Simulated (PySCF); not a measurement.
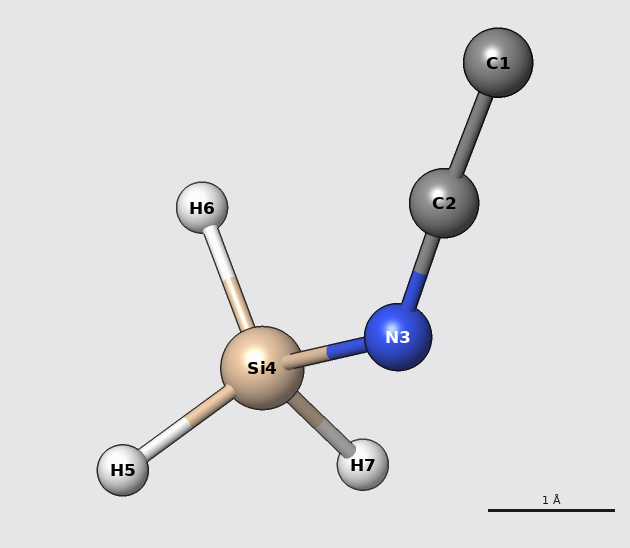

The atoms are numbered. Computed geometry: PBE0-D4/def2-TZVP optimisation. No frequency run is at hand to confirm it as a minimum.

List the bonds and their lengths.

```csv
bond,length (Å)
C1–C2,1.323
C2–N3,1.226
N3–Si4,1.771
Si4–H5,1.480
Si4–H6,1.483
Si4–H7,1.480
```

Timing: the PBE0-D4/def2-TZVP run behind this (7 atoms in its input) took 52 s of wall time on 2 threads of AMD EPYC 7B13. The host was shared with other jobs.
